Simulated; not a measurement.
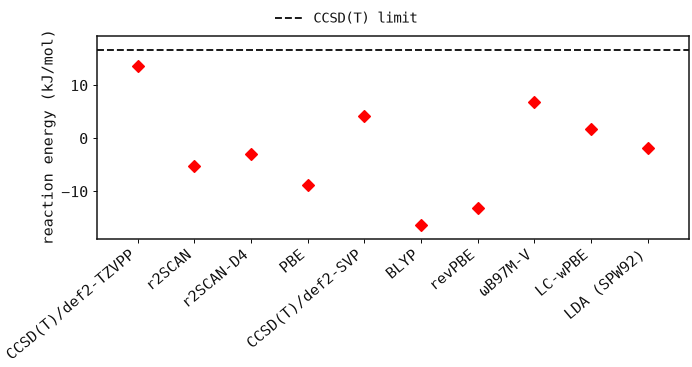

Electronic reaction energy of C₃H₃Cl₂F₃ (FC(F)(F)CC(Cl)Cl) + H₂O (O) → CH₂Cl₂O (OC(Cl)Cl) + C₂H₃F₃ (CC(F)(F)F) (SMILES in brackets) at several levels (functionals in def2-TZVPP unless a basis is named), isolated molecules at PBE0-D4 triple-zeta geometries, minima by their frequencies, no zero-point or thermal terms. The line is frozen-core CCSD(T) at the basis limit (MP2 extrapolated from triple and quadruple zeta, plus CCSD(T) less MP2 in a smaller set). No dispersion term is added to r2SCAN, PBE, BLYP, revPBE and LC-wPBE. The distance of CCSD(T)/def2-TZVPP and CCSD(T)/def2-SVP to the limit includes basis error.

Question: Which level comes closest to the line (CCSD(T) limit), and which misses most?

Answer: Closest CCSD(T)/def2-TZVPP (13.5 kJ/mol), against 16.7 kJ/mol; farthest BLYP (−16.3 kJ/mol).

Question: Give the values.

Answer:
```tsv
level	kJ/mol	less CCSD(T) limit
CCSD(T)/def2-TZVPP	13.5	−3.1
r2SCAN	−5.2	−21.9
r2SCAN-D4	−2.9	−19.6
PBE	−8.7	−25.4
CCSD(T)/def2-SVP	4.2	−12.4
BLYP	−16.3	−33.0
revPBE	−13.1	−29.8
ωB97M-V	6.8	−9.9
LC-wPBE	1.8	−14.9
LDA (SPW92)	−1.7	−18.4
CCSD(T) limit	16.7	0.0
```

Known limits of this run: one conformer of each flexible molecule.
